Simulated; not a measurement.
**Geometry relaxation of ZnSe**

- system: ZnSe (slab, 6 atoms in the cell)
- method: DFT, r2SCAN, all-electron LAPW, scalar-relativistic

It belongs to a series of runs on one base structure; here: atoms relaxed, LAPW.

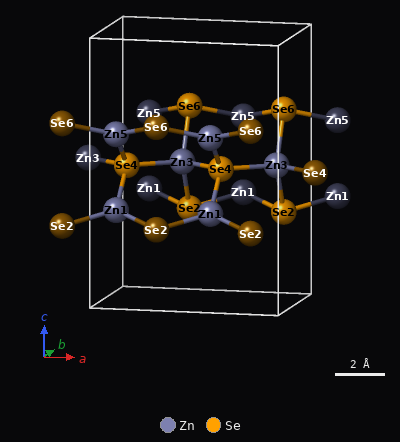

**Figure 1.** The starting structure (ball-and-stick view of the 2 × 1 repeat of the cell, with the vacuum cut short, seen slightly off an axis; neighbours outside the cell are drawn fainter; atoms are numbered from 1 in the order of the input).

Input:
```yaml
crystal:
  lattice:
    - [4.0052217771, 0.0, 0.0]
    - [0.0, 5.6642389575, 0.0]
    - [0.0, 0.0, 20.0052]
  atoms:
    - { symbol: Zn, position: [0.25, 0.0847549943, 0.4206822875] }
    - { symbol: Se, position: [0.75, 0.8798601147, 0.3928673725] }
    - { symbol: Zn, position: [0.75, 0.6646812713, 0.4999999991] }
    - { symbol: Se, position: [0.25, 0.4060885093, 0.5000000001] }
    - { symbol: Zn, position: [0.25, 0.0847549969, 0.5793177141] }
    - { symbol: Se, position: [0.75, 0.8798601134, 0.6071326266] }
kpoints:
  mp_grid: { grid: [8, 6, 1] }
scf:
  occupations: { method: fermi_dirac, width: 0.02 }
hamiltonian:
  xc: r2scan
  pseudopotentials: { kind: all_electron, lapw: { basis_error: 0.001 } }
output:
  forces: true
  stress: true
  eigenvalues: true
relax:
  f_tol: 0.01
  max_steps: 12
efield:
  axis: 3
  amplitude: 0
  dipole_correction: true
```

Run as:
```bash
dft run input.yaml --threads 2 --pin off --max-ram 4096MiB --backend cpu --events-out ev --progress --plain --runs-dir out
```

What the program printed:
```
The last accepted step is kept in [file] (removed where the run ends without a failure and the disk answers)
LAPW: plane waves up to 9.753 Å⁻¹, error target 1.0e-3 eV per atom; small_component_spin mean_spin; Zn in spheres of 1.169 Å, 20 of its electrons in bands, Dirac shells []; Se in spheres of 1.140 Å, 24 of its electrons in bands, Dirac shells [] (how accurate: hamiltonian.pseudopotentials.lapw.basis_error, Limitations)
Engine: dft, x86_64-unknown-linux-gnu
Pseudopotentials: kind: all_electron
Pseudopotential: Zn, LAPW, valence charge 20, lapw/all_electron/scalar/gaussian/Zn, Koelling and Harmon's equation, gaussian nucleus
Pseudopotential: Se, LAPW, valence charge 24, lapw/all_electron/scalar/gaussian/Se, Koelling and Harmon's equation, gaussian nucleus
Functional definition: r2SCAN
  parameter k0 = 0.174
  parameter k1 = 0.065
  parameter a1 = 4.9479
  exchange = r2scan_x(k0 = k0, k1 = k1, a1 = a1)
  correlation = r2scan_c
Error: memory limit exceeded: the `scf loop` phase needs 5.58 GiB against the run's memory maximum of 4.00 GiB; largest carriers: full-potential basis 4.25 GiB, unmodelled-tail allowance 0.30 GiB, density mixer 0.27 GiB, full-potential band sums 0.27 GiB, wavefunctions 0.19 GiB; a smaller basis.ecutwfc or, where none is typed, a larger hamiltonian.pseudopotentials.lapw.basis_error lowers the `full-potential` rows, and so do fewer k-points and bands; a spill directory would not be enough: with 20 of 20 wavefunction blocks spilled the largest phase would still need 5.40 GiB
with nothing else changed it takes a maximum of at least 5.58 GiB, with nothing to spare, and 6.14 GiB leaves up to a tenth: --max-ram 6.14GiB where that set the maximum, else more of the term that did, and with no share typed, where 6.14 GiB is over 0.88 of the host's memory or its container's limit, a share of 0.88 or more that holds the maximum too (--max-ram-frac F), where one does; The budget is ten elevenths of this run's memory maximum, which was set by `override`, `--max-ram`. Only more of that lifts it, as far as the next of its terms, where there is one: `probe`, the memory found free on the host or within its container's limit (plus what this process already holds); `hard-limit-fraction`, `--max-ram-frac`'s share of the host's memory or its container's limit, at most the whole. Or run on fewer --threads (every phase holds memory for each worker), or reduce the deck (k-points, bands, cutoff, basis.xc_grid; a resume cannot: its deck is fixed); --dry-run prints the memory plan (there is none under scf.eigensolver.kind: dense, nor of a phonons: deck that is refused for the q-mesh of its integrals; under relax.cell it leaves out what runs after the relaxation; the manual's page Python interface lists what else it leaves out, under The engine at run.memory_plan())
```

What the run reported:

```tsv
quantity	value
outcome	refused by the program
hardware	2 threads of Intel Xeon (Granite Rapids), 64 GiB of memory available, shared host
```

Diagnosis:

The program refused the input: “memory limit exceeded: the `scf loop` phase needs 5.58 GiB against the run's memory maximum of 4.00 GiB; largest carriers: full-potential basis 4.25 GiB, unmodelled-tail allowance 0.30 GiB, density mixer 0.27 GiB, full-potential band sums 0.27 GiB, wavefunctions 0.19 GiB …”

Timing: the run behind this (6 atoms in its input) lasted 0.86 s of wall time on 2 threads of Intel Xeon 6975P-C (Granite Rapids). The machine was shared with other jobs. The program was a development build.
